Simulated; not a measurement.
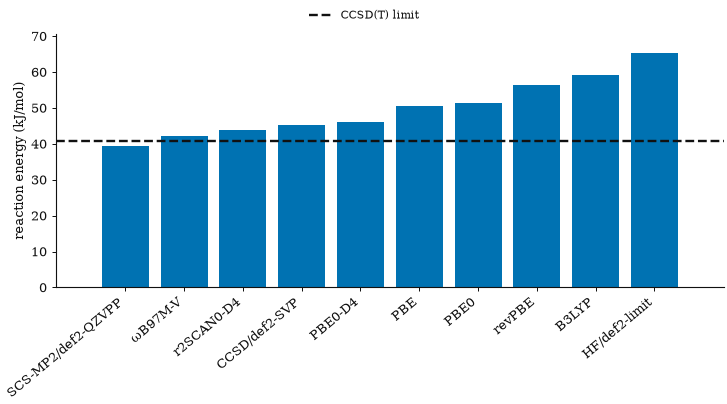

Electronic reaction energy of Ga₂H₄ ([GaH2][GaH2]) + C₂H₄FI (CC(F)I) → C₂H₅FGaI (FC(I)[CH2][GaH2]) + GaH₃ ([GaH3]) (SMILES in brackets) at several levels (functionals in def2-TZVPP unless a basis is named), isolated molecules at PBE0-D4 triple-zeta geometries, minima by their frequencies, no zero-point or thermal terms. The line is frozen-core CCSD(T) at the basis limit (MP2 extrapolated from triple and quadruple zeta, plus CCSD(T) less MP2 in a smaller set). No dispersion term is added to PBE, PBE0, revPBE and B3LYP. The distance of SCS-MP2/def2-QZVPP and CCSD/def2-SVP to the limit includes basis error. Core potentials past Kr.

What range do the values span, the line included?

From 39.3 kJ/mol (SCS-MP2/def2-QZVPP) to 65.4 kJ/mol (HF/def2-limit).

Give the values.

```tsv
level	kJ/mol	less CCSD(T) limit
SCS-MP2/def2-QZVPP	39.3	−1.5
ωB97M-V	42.2	1.4
r2SCAN0-D4	43.9	3.0
CCSD/def2-SVP	45.4	4.5
PBE0-D4	45.9	5.1
PBE	50.5	9.7
PBE0	51.4	10.6
revPBE	56.4	15.5
B3LYP	59.1	18.2
HF/def2-limit	65.4	24.5
CCSD(T) limit	40.8	0.0
```

Caveats: no scalar relativity up to krypton; outer-core shells are correlated without core-valence functions, which makes the correlated values less sure; spin-orbit coupling is left out, and with I it can shift these values; one conformer of each flexible molecule.
